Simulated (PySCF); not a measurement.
# C4H4B2F4 (SMILES C=C1CC1(B(F)F)B(F)F): what the fields show

```csv
atom,x (Å),y (Å),z (Å)
C,1.4394,1.2126,-1.0144
C,0.8504,0.4526,-0.1333
C,0.8109,-0.2696,1.1082
C,-0.4345,-0.2891,0.1684
B,-1.6340,0.6126,0.5859
F,-2.8521,0.4916,0.1047
F,-1.5010,1.5828,1.4729
B,-0.6575,-1.5857,-0.6653
F,-1.7916,-1.9008,-1.2524
F,0.3035,-2.4750,-0.8423
H,2.4439,1.5669,-0.8527
H,0.9539,1.5141,-1.9267
H,0.7056,0.2815,2.0316
H,1.3621,-1.1950,1.1932
```

Geometry: GFN2-xTB.

The calculation used PySCF 2.14.0, PBE0/def2-SVPD, SCF density, gas phase.

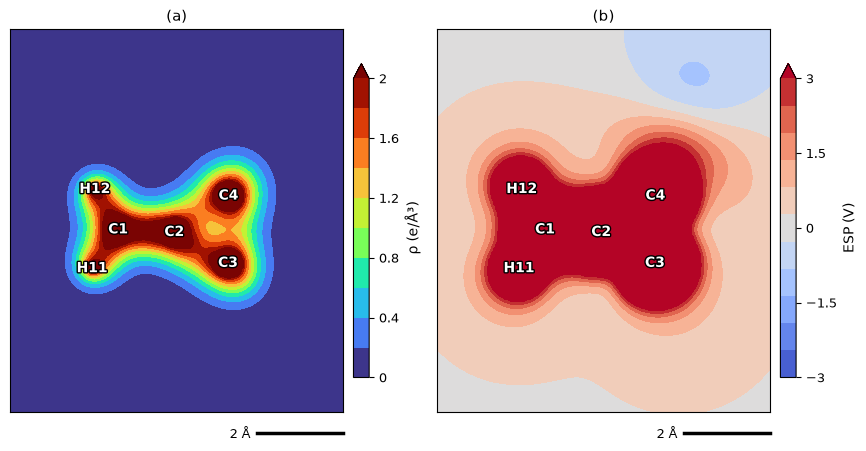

Figure 1. (a) total electron density; (b) molecular electrostatic potential on the plane of atoms C2, C4 and C3.

> What do the fields say about this system?

The plane passes through C and H nuclei.
C–C (1.30 Å): the density is about 2.4 e/Å³ at the midpoint.
C–H (1.08 Å): ρ at the midpoint is about 2 e/Å³.
C–C (1.44 Å): the density is about 1.8 e/Å³ at the midpoint.
In this plane, outside the dense part of the molecule, the potential is most negative (−0.9 V) near F9, which lies off the plane.

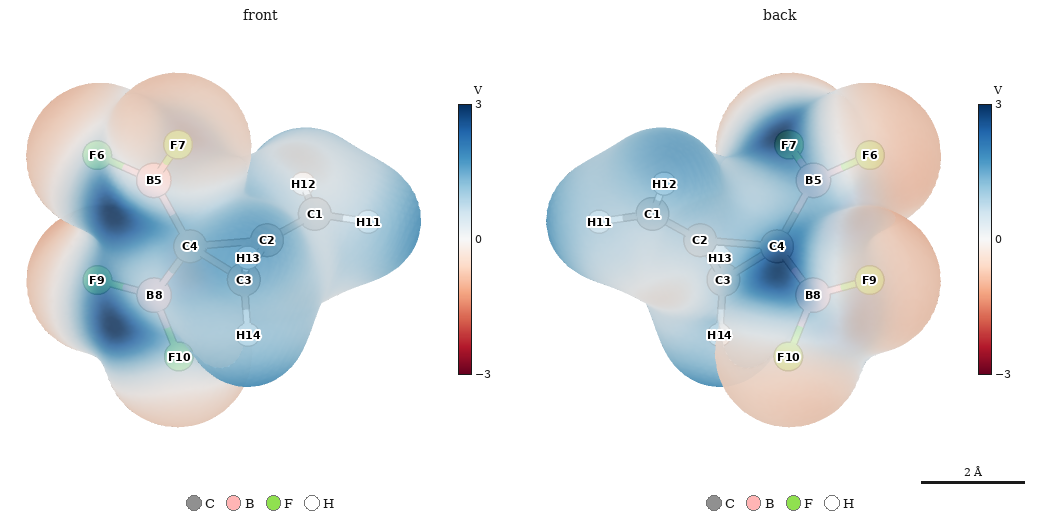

Figure 2. The molecular electrostatic potential painted on the density surface at 0.004 e/bohr³, seen from the front and from behind; red is negative and blue positive.

> Where is the surface potential most negative and most positive?

The most negative region (about −0.9 V, or −21 kcal/mol for a unit charge) lies over F6 and F9, the most positive (about +2.9 V, or +67 kcal/mol for a unit charge) over B5 and B8.

> How polar is the molecule by this calculation?

Its dipole moment is 2.37 D.

Run time: a run of the TDDFT PBE0/def2-SVPD calculation behind this (14 atoms in its input) took 57 s on one thread of Arm Neoverse V1, with a peak memory of 0.97 GiB. The host was shared, so the time is rough.
